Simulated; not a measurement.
**Geometry relaxation, with input and output: Cu (part 1 of 2)**

Cu (Fm-3m, 3 atoms in the cell), computed with DFT PBE, scalar-relativistic, plane waves, PAW, no spin polarisation.

The structure was made by a generator, so it may or may not be a known phase. Figures and captions count atoms from 1; the log counts them from 0 in places.

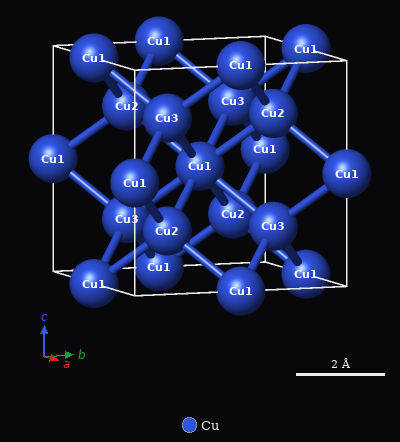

Fig. 1: The starting structure (ball-and-stick view of the cell 4 times as large as that of the calculation, set on its symmetry axes, seen slightly off an axis; atoms are numbered from 1 in the order of the input). An atom can appear more than once, as a periodic image. Near neighbours in the periodic cell (some may lie outside the picture): Cu has 8 Cu at 2.26 Å; Cu has 4 Cu at 2.26 Å.

**Input file**
```yaml
crystal:
  lattice:
    - [0.0, 2.60995127, 2.60995127]
    - [2.60995127, 0.0, 2.60995127]
    - [2.60995127, 2.60995127, 0.0]
  atoms:
    - { symbol: Cu, position: [0.5, 0.5, 0.5] }
    - { symbol: Cu, position: [0.75, 0.75, 0.75] }
    - { symbol: Cu, position: [0.25, 0.25, 0.25] }
basis:
  ecutwfc: 420
kpoints:
  mp_grid: { grid: [6, 6, 6] }
hamiltonian:
  xc: pbe
scf:
  occupations: { method: gaussian, width: 0.1 }
  lower_state_search: "off"
output:
  forces: true
  stress: true
  eigenvalues: true
relax:
  adjacent_minimum: "off"
  f_tol: 0.04
  max_steps: 70
  cell: { stress_tol: 0.4 }
```

Command:
```bash
dft run input.yaml --threads 1 --pin off --max-ram 2560MiB --backend cpu --events-out ev --progress --plain --runs-dir out
```

**The program's output**
```
Engine: dft, x86_64-unknown-linux-gnu
Pseudopotentials: kind: paw
Pseudopotential: Cu, paw, valence charge 19, recommended cutoff 420 eV (normal), Cu.paw
Functional definition: PBE
  parameter kappa = 0.804
  parameter beta = 0.06672455060314922
  exchange = pbe_x(kappa = kappa, mu = beta*pi^2/3)
  correlation = pbe_c(beta = beta)
Crystal: 3 atoms, lattice volume = 35.557 Å³
Basis set: ecut = 420 eV, 725 PW (Γ), exchange–correlation on 50×50×50 points (8 copies of the dense FFT grid, shifted against one another)
Bands: 35, of which v1, the nominal top of the filled ones, is band 29 counted from 1 (28 counted from 0)
Symmetry: 48 space group operations
Space group: Fm-3m (ITA 225), of the structure as read, at distance tolerance 3.3e-5 Å
k-points: 16 of 216
Non-local potential: Cu, projectors of the file, l = 0: 3, l = 1: 2, l = 2: 3, l = 3: 1
PAW form: soft (Blöchl's): semilocal exchange-correlation on the pseudo side does not see the compensation charge
PAW one-centre angular grid: Cu, 590 points (default); XC on 64 Gauss nodes
Initial density: superposition of atomic densities (neutral atoms: chi_scale 0, normalization atom), corrected by the library's trained network
Initial wavefunctions: pseudopotential atomic-orbital guess
Functional: x = pbe(κ = 0.804, μ = 0.2195149727645171), c = pbe(β = 0.06672455060314922)
SCF iter   1: F=—  HF=-19873.750222 eV  |F-HF|=—  |Δ(HF+E_count)|=         —  Δρ=5.21e-3  dr2=6.54e-3  ethr=1.77e-3  ⟨swp⟩=5.3  Hψ=1859  notcnv=0  defer=2
preconditioner: auto → LDOS  [metal: Δε(μ)=0.172 eV  Ē_g=11.487 eV  σ=0.100 eV  W_gap=0.50  n_scr=14 (ndim 8)  ℏωp=35.8 eV  f_vac=0.039  D(μ)=2.41/eV (n_scr^D=26)  β→1.0]
SCF iter   2: F=—  HF=-19873.751395 eV  |F-HF|=—  |Δ(HF+E_count)|=   1.17e-3  Δρ=4.90e-3  dr2=4.30e-3  ethr=1.15e-5  ⟨swp⟩=2.0  Hψ=1113  notcnv=0  defer=2
SCF iter   3: F=—  HF=-19873.750241 eV  |F-HF|=—  |Δ(HF+E_count)|=   1.15e-3  Δρ=1.42e-3  dr2=5.32e-4  ethr=7.54e-6  ⟨swp⟩=2.0  Hψ=803  notcnv=0  defer=2
SCF iter   4: F=—  HF=-19873.750211 eV  |F-HF|=—  |Δ(HF+E_count)|=   3.07e-5  Δρ=1.16e-3  dr2=4.07e-4  ethr=9.33e-7  ⟨swp⟩=2.4  Hψ=827  notcnv=0  defer=2
SCF iter   5: F=—  HF=-19873.750138 eV  |F-HF|=—  |Δ(HF+E_count)|=   7.28e-5  Δρ=3.17e-4  dr2=3.59e-5  ethr=7.14e-7  ⟨swp⟩=1.8  Hψ=564  notcnv=0  defer=2
SCF iter   6: F=—  HF=-19873.750143 eV  |F-HF|=—  |Δ(HF+E_count)|=   5.11e-6  Δρ=5.48e-5  dr2=5.25e-7  ethr=6.30e-8  ⟨swp⟩=2.0  Hψ=760  notcnv=0  defer=2
SCF iter   7: F=-19873.750143 eV  HF=-19873.750143 eV  |F-HF|=7.02e-8  |Δ(HF+E_count)|=   4.54e-8  Δρ=1.78e-5  dr2=7.53e-8  ethr=1.75e-10  ⟨swp⟩=7.5  Hψ=2516  notcnv=0
SCF 1 converged in 7 iterations: F = -19873.750143 eV  dr2 = 7.53e-8
  greatest PAW one-centre occupation: 1.000 electrons in one spin orbital (limit 2), on the Cu atom at site 2 (counted from 0), in its partial waves of l = 0
relax step   1: F+E_penalty+E_count = -19873.75014298 eV  Δ(F+E_penalty+E_count) = +0.000e0 eV  max|allowed force component| = 3.392e-17 eV/Å  Δτ_max = 0.0000 Å  P = +30.799 GPa  Ω = 35.557 Å³  (7 SCF iters, dr2 threshold 1.00e-7 eV, accepted)
Crystal: 3 atoms, lattice volume = 38.407 Å³
Basis set: ecut = 420 eV, 749 PW (Γ), exchange–correlation on 50×50×50 points (8 copies of the dense FFT grid, shifted against one another)
Initial density: handed on by an earlier stage of this run
Initial wavefunctions: those handed on with the density
iter 1 solved again at ethr=3.18e-4 eV; its pass at ethr=3.10e-3 eV (dr2=1.81e-1 eV) is discarded
SCF iter   1: F=—  HF=-19874.187069 eV  |F-HF|=—  |Δ(HF+E_count)|=         —  Δρ=2.71e-2  dr2=1.83e-1  ethr=3.18e-4  ⟨swp⟩=1.1  Hψ=2501  notcnv=0
preconditioner: auto → LDOS  [insulator: Δε(μ)=0.108 eV  Ē_g=10.871 eV  σ=0.100 eV  W_gap=0.54  n_scr=14 (ndim 8)  ℏωp=34.4 eV  f_vac=0.045  D(μ)=2.06/eV (n_scr^D=14)  ε∞_Penn≈11.0  β→1.0]
SCF iter   2: F=—  HF=-19874.421147 eV  |F-HF|=—  |Δ(HF+E_count)|=   2.34e-1  Δρ=7.72e-2  dr2=1.23e0  ethr=3.18e-4  ⟨swp⟩=2.6  Hψ=1147  notcnv=0  recentre
SCF iter   3: F=—  HF=-19874.151847 eV  |F-HF|=—  |Δ(HF+E_count)|=   2.69e-1  Δρ=7.63e-3  dr2=1.54e-2  ethr=3.18e-4  ⟨swp⟩=2.0  Hψ=1204  notcnv=0  defer=24
SCF iter   4: F=—  HF=-19874.148605 eV  |F-HF|=—  |Δ(HF+E_count)|=   3.24e-3  Δρ=8.78e-4  dr2=1.28e-4  ethr=2.70e-5  ⟨swp⟩=2.1  Hψ=858  notcnv=0  defer=24
SCF iter   5: F=—  HF=-19874.148792 eV  |F-HF|=—  |Δ(HF+E_count)|=   1.87e-4  Δρ=3.73e-4  dr2=2.55e-5  ethr=2.24e-7  ⟨swp⟩=2.0  Hψ=798  notcnv=0  defer=24
SCF iter   6: F=—  HF=-19874.148786 eV  |F-HF|=—  |Δ(HF+E_count)|=   6.04e-6  Δρ=1.49e-4  dr2=6.50e-6  ethr=4.47e-8  ⟨swp⟩=2.0  Hψ=787  notcnv=0  defer=24
SCF iter   7: F=—  HF=-19874.148785 eV  |F-HF|=—  |Δ(HF+E_count)|=   7.27e-7  Δρ=7.86e-5  dr2=2.06e-6  ethr=1.14e-8  ⟨swp⟩=1.1  Hψ=538  notcnv=0  defer=24
SCF iter   8: F=-19874.148785 eV  HF=-19874.148785 eV  |F-HF|=1.28e-8  |Δ(HF+E_count)|=   1.35e-7  Δρ=1.15e-5  dr2=2.97e-8  ethr=5.26e-10  ⟨swp⟩=6.8  Hψ=2459  notcnv=0
SCF 2 converged in 8 iterations: F = -19874.148785 eV  dr2 = 2.97e-8
relax step   2: F+E_penalty+E_count = -19874.14878508 eV  Δ(F+E_penalty+E_count) = -3.986e-1 eV  max|allowed force component| = 1.249e-16 eV/Å  Δτ_max = 0.0000 Å  P = +15.295 GPa  Ω = 38.407 Å³  energy of the carried Pulay correction = -2.176e-3 eV  (8 SCF iters, dr2 threshold 3.00e-7 eV, accepted)
Crystal: 3 atoms, lattice volume = 41.700 Å³
Basis set: ecut = 420 eV, 869 PW (Γ), exchange–correlation on 50×50×50 points (8 copies of the dense FFT grid, shifted against one another)
iter 1 solved again at ethr=3.98e-4 eV; its pass at ethr=3.10e-3 eV (dr2=2.27e-1 eV) is discarded
SCF iter   1: F=—  HF=-19874.377953 eV  |F-HF|=—  |Δ(HF+E_count)|=         —  Δρ=2.92e-2  dr2=2.31e-1  ethr=3.98e-4  ⟨swp⟩=1.2  Hψ=2580  notcnv=0
preconditioner: auto → LDOS  [insulator: Δε(μ)=0.142 eV  Ē_g=10.233 eV  σ=0.100 eV  W_gap=0.64  n_scr=14 (ndim 8)  ℏωp=33.0 eV  f_vac=0.060  D(μ)=1.74/eV (n_scr^D=14)  ε∞_Penn≈11.4  β→1.0]
SCF iter   2: F=—  HF=-19874.663690 eV  |F-HF|=—  |Δ(HF+E_count)|=   2.86e-1  Δρ=8.28e-2  dr2=1.54e0  ethr=3.98e-4  ⟨swp⟩=2.9  Hψ=1197  notcnv=0  recentre
SCF iter   3: F=—  HF=-19874.334181 eV  |F-HF|=—  |Δ(HF+E_count)|=   3.30e-1  Δρ=8.58e-3  dr2=2.11e-2  ethr=3.98e-4  ⟨swp⟩=2.1  Hψ=1205  notcnv=0  defer=24
SCF iter   4: F=—  HF=-19874.329853 eV  |F-HF|=—  |Δ(HF+E_count)|=   4.33e-3  Δρ=7.53e-4  dr2=1.53e-4  ethr=3.71e-5  ⟨swp⟩=1.6  Hψ=762  notcnv=0  defer=24
SCF iter   5: F=—  HF=-19874.330053 eV  |F-HF|=—  |Δ(HF+E_count)|=   1.99e-4  Δρ=5.66e-4  dr2=5.80e-5  ethr=2.68e-7  ⟨swp⟩=2.0  Hψ=809  notcnv=0  defer=24
SCF iter   6: F=—  HF=-19874.330062 eV  |F-HF|=—  |Δ(HF+E_count)|=   9.86e-6  Δρ=1.87e-4  dr2=8.34e-6  ethr=1.02e-7  ⟨swp⟩=2.0  Hψ=800  notcnv=0  defer=24
SCF iter   7: F=—  HF=-19874.330059 eV  |F-HF|=—  |Δ(HF+E_count)|=   3.16e-6  Δρ=5.04e-5  dr2=8.65e-7  ethr=1.46e-8  ⟨swp⟩=2.0  Hψ=782  notcnv=0  defer=24
SCF iter   8: F=-19874.330059 eV  HF=-19874.330059 eV  |F-HF|=5.90e-8  |Δ(HF+E_count)|=   5.00e-8  Δρ=1.78e-5  dr2=6.87e-8  ethr=5.26e-10  ⟨swp⟩=7.8  Hψ=2460  notcnv=0
SCF 3 converged in 8 iterations: F = -19874.330059 eV  dr2 = 6.87e-8
relax step   3: F+E_penalty+E_count = -19874.33005929 eV  Δ(F+E_penalty+E_count) = -1.813e-1 eV  max|allowed force component| = 9.098e-17 eV/Å  Δτ_max = 0.0000 Å  P = +3.388 GPa  Ω = 41.700 Å³  energy of the carried Pulay correction = -4.491e-3 eV  (8 SCF iters, dr2 threshold 3.00e-7 eV, accepted)
Crystal: 3 atoms, lattice volume = 43.028 Å³
iter 1 solved again at ethr=5.81e-5 eV; its pass at ethr=3.10e-3 eV (dr2=3.31e-2 eV) is discarded
SCF iter   1: F=—  HF=-19874.348679 eV  |F-HF|=—  |Δ(HF+E_count)|=         —  Δρ=1.10e-2  dr2=3.40e-2  ethr=5.81e-5  ⟨swp⟩=1.4  Hψ=2489  notcnv=0
preconditioner: auto → LDOS  [insulator: Δε(μ)=0.132 eV  Ē_g=9.888 eV  σ=0.100 eV  W_gap=0.63  n_scr=14 (ndim 8)  ℏωp=32.5 eV  f_vac=0.068  D(μ)=1.98/eV (n_scr^D=14)  ε∞_Penn≈11.8  β→1.0]
SCF iter   2: F=—  HF=-19874.386989 eV  |F-HF|=—  |Δ(HF+E_count)|=   3.83e-2  Δρ=2.98e-2  dr2=2.06e-1  ethr=5.81e-5  ⟨swp⟩=2.0  Hψ=1120  notcnv=0  recentre
SCF iter   3: F=—  HF=-19874.342459 eV  |F-HF|=—  |Δ(HF+E_count)|=   4.45e-2  Δρ=3.50e-3  dr2=3.56e-3  ethr=5.81e-5  ⟨swp⟩=2.0  Hψ=1201  notcnv=0  defer=24
SCF iter   4: F=—  HF=-19874.341758 eV  |F-HF|=—  |Δ(HF+E_count)|=   7.01e-4  Δρ=2.48e-4  dr2=1.92e-5  ethr=6.25e-6  ⟨swp⟩=2.2  Hψ=708  notcnv=0  defer=24
SCF iter   5: F=—  HF=-19874.341803 eV  |F-HF|=—  |Δ(HF+E_count)|=   4.53e-5  Δρ=2.57e-4  dr2=1.36e-5  ethr=3.37e-8  ⟨swp⟩=2.0  Hψ=905  notcnv=0  defer=24
SCF iter   6: F=—  HF=-19874.341803 eV  |F-HF|=—  |Δ(HF+E_count)|=   6.84e-7  Δρ=7.64e-5  dr2=1.21e-6  ethr=2.39e-8  ⟨swp⟩=2.0  Hψ=796  notcnv=0  defer=24
SCF iter   7: F=-19874.341802 eV  HF=-19874.341802 eV  |F-HF|=2.55e-8  |Δ(HF+E_count)|=   7.47e-7  Δρ=1.36e-5  dr2=6.55e-8  ethr=5.26e-10  ⟨swp⟩=7.4  Hψ=2440  notcnv=0
SCF 4 converged in 7 iterations: F = -19874.341802 eV  dr2 = 6.55e-8
relax step   4: F+E_penalty+E_count = -19874.34180193 eV  Δ(F+E_penalty+E_count) = -1.174e-2 eV  max|allowed force component| = 1.403e-16 eV/Å  Δτ_max = 0.0000 Å  P = -0.259 GPa  Ω = 43.028 Å³  energy of the carried Pulay correction = -5.370e-3 eV  (7 SCF iters, dr2 threshold 3.00e-7 eV, accepted)
Basis set: ecut = 420 eV, 869 PW (Γ), exchange–correlation on 54×54×54 points (8 copies of the dense FFT grid, shifted against one another)
Initial wavefunctions: pseudopotential atomic-orbital guess (no wavefunctions were taken with the density)
iter 1 solved again at ethr=2.12e-7 eV; its pass at ethr=3.10e-3 eV (dr2=1.21e-4 eV) is discarded
SCF iter   1: F=—  HF=-19874.327659 eV  |F-HF|=—  |Δ(HF+E_count)|=         —  Δρ=3.06e-3  dr2=1.29e-4  ethr=2.12e-7  ⟨swp⟩=3.1  Hψ=3385  notcnv=0
preconditioner: auto → LDOS  [insulator: Δε(μ)=0.127 eV  Ē_g=9.829 eV  σ=0.100 eV  W_gap=0.62  n_scr=14 (ndim 8)  ℏωp=32.5 eV  f_vac=0.062  D(μ)=2.19/eV (n_scr^D=14)  ε∞_Penn≈11.9  β→1.0]
SCF iter   2: F=—  HF=-19874.351483 eV  |F-HF|=—  |Δ(HF+E_count)|=   2.38e-2  Δρ=2.99e-3  dr2=2.20e-3  ethr=2.12e-7  ⟨swp⟩=2.5  Hψ=1053  notcnv=0  recentre
SCF iter   3: F=—  HF=-19874.346810 eV  |F-HF|=—  |Δ(HF+E_count)|=   4.67e-3  Δρ=1.52e-3  dr2=1.52e-4  ethr=2.12e-7  ⟨swp⟩=2.2  Hψ=1039  notcnv=0
SCF iter   4: F=—  HF=-19874.350946 eV  |F-HF|=—  |Δ(HF+E_count)|=   4.14e-3  Δρ=1.58e-4  dr2=7.48e-6  ethr=2.12e-7  ⟨swp⟩=2.1  Hψ=954  notcnv=0
SCF iter   5: F=—  HF=-19874.350937 eV  |F-HF|=—  |Δ(HF+E_count)|=   8.55e-6  Δρ=1.10e-4  dr2=3.43e-6  ethr=1.31e-8  ⟨swp⟩=2.0  Hψ=786  notcnv=0
SCF iter   6: F=—  HF=-19874.350955 eV  |F-HF|=—  |Δ(HF+E_count)|=   1.78e-5  Δρ=3.62e-5  dr2=3.38e-7  ethr=6.01e-9  ⟨swp⟩=2.6  Hψ=810  notcnv=0
SCF iter   7: F=—  HF=-19874.350956 eV  |F-HF|=—  |Δ(HF+E_count)|=   1.38e-6  Δρ=7.53e-6  dr2=1.71e-8  ethr=5.93e-10  ⟨swp⟩=2.0  Hψ=805  notcnv=0
SCF iter   8: F=-19874.350956 eV  HF=-19874.350956 eV  |F-HF|=3.20e-10  |Δ(HF+E_count)|=   2.94e-8  Δρ=1.59e-6  dr2=8.22e-10  ethr=3.37e-12  ⟨swp⟩=2.9  Hψ=2038  notcnv=0
SCF 5 converged in 8 iterations: F = -19874.350956 eV  dr2 = 8.22e-10
relax step   5: F+E_penalty+E_count = -19874.35095623 eV  Δ(F+E_penalty+E_count) = -9.154e-3 eV  max|allowed force component| = 1.234e-16 eV/Å  Δτ_max = 0.0000 Å  P = +0.219 GPa  Ω = 43.028 Å³  stress off target by 2.19e-1 GPa  SCF on the basis re-selected at this cell (its energy is not comparable with the rows above)  (8 SCF iters)
```

Timing: the PBE cell relaxation behind this (3 atoms in its input) needed 16 s on one thread of Intel Xeon at 2.5 GHz (Skylake/Cascade Lake), with a peak memory of 0.34 GiB. The host was shared, so the time is rough. The program was a development build.
